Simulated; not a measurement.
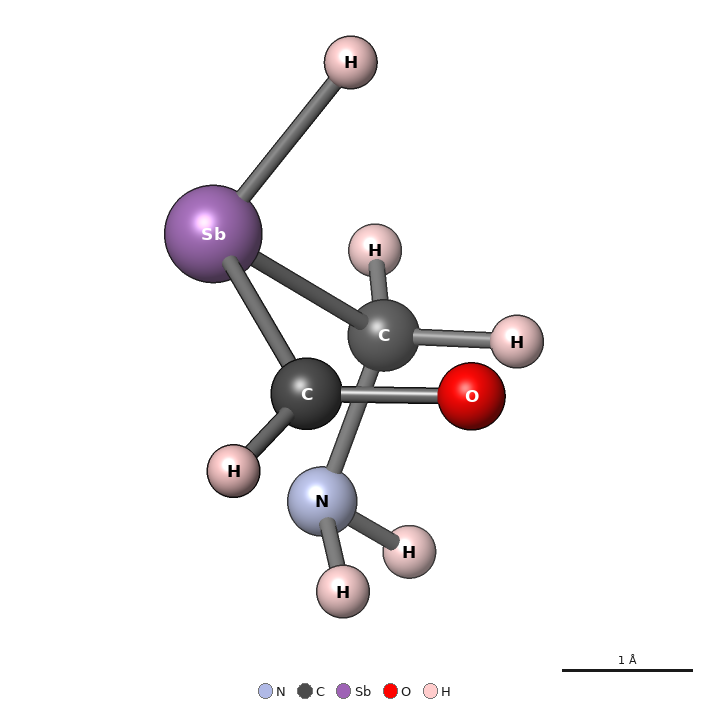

The structure as it stands in the input.

The calculation was set up as follows.

```yaml
crystal:
  periodic: [false, false, false]
  atoms:
    - {symbol: N, position_ang: [-0.022100, 0.881900, -1.530900]}
    - {symbol: C, position_ang: [-0.317700, -0.409600, -1.011400]}
    - {symbol: Sb, position_ang: [1.264100, -0.968900, 0.313200]}
    - {symbol: C, position_ang: [0.647000, 0.313200, 1.884400]}
    - {symbol: O, position_ang: [-0.592000, 0.234800, 2.219400]}
    - {symbol: H, position_ang: [-0.135700, 1.620600, -0.750800]}
    - {symbol: H, position_ang: [-0.827000, 1.157600, -2.192700]}
    - {symbol: H, position_ang: [-0.309500, -1.122400, -1.850900]}
    - {symbol: H, position_ang: [-1.278000, -0.417700, -0.422100]}
    - {symbol: H, position_ang: [0.399800, -2.349100, 0.971600]}
    - {symbol: H, position_ang: [1.236500, 1.002700, 2.390800]}
basis:
  gaussian: {orbitals: def2-SVP}
hamiltonian: {xc: pbe, dispersion: d4}
relax: {f_tol: 0.03, max_steps: 200}
```

Command:

```sh
dft run in.yaml --threads 4 --pin off --events-out ev --progress --plain --max-ram 10444MiB
```

Output (its end):

```
mean field -12233.89670969 eV, -449.5874116481 hartree, gradient 3.1e-5 eV, S^2 0.000000; 1 other end points of the search recorded, 0 dependent functions left out
the calculation of the forces begins
reference -12233.89674464 eV, -449.5874129324 hartree; 28, 28 occupied and 84, 84 virtual orbitals, 1295 factors
Total energy: -12234.16044851 eV, -449.5971038710 hartree
Atom 0 at    -0.202734     0.913070    -1.396617 Å, force     0.001400     0.002634    -0.000465 eV/Å
Atom 1 at    -0.380657    -0.475818    -1.030077 Å, force    -0.000433    -0.009390    -0.001293 eV/Å
Atom 2 at     1.400196    -0.964983     0.204877 Å, force    -0.001611     0.004174     0.004591 eV/Å
Atom 3 at     0.603928     0.407492     1.809858 Å, force     0.002778    -0.003738    -0.005619 eV/Å
Atom 4 at    -0.146503     1.336592     1.600880 Å, force    -0.001398     0.001608     0.000321 eV/Å
Atom 5 at    -0.420901     1.511636    -0.589215 Å, force     0.000849     0.003334     0.000760 eV/Å
Atom 6 at    -0.822793     1.183851    -2.169580 Å, force    -0.001398     0.000060    -0.000402 eV/Å
Atom 7 at    -0.339822    -1.130295    -1.924254 Å, force    -0.001349     0.001529     0.000480 eV/Å
Atom 8 at    -1.295295    -0.742089    -0.447671 Å, force     0.001377     0.000137    -0.000309 eV/Å
Atom 9 at     0.697008    -2.289617     1.100569 Å, force    -0.000548     0.000555    -0.000385 eV/Å
Atom 10 at     0.972972     0.193260     2.861829 Å, force     0.000334    -0.000903     0.002322 eV/Å
Dipole moment:    -0.118039    -0.177747    -0.069524 e Å
```

Time and hardware: the calculation behind this (11 atoms in its input) took 32 s of wall time on 4 threads of Arm Neoverse V1. The host was shared, and the program was a development build.
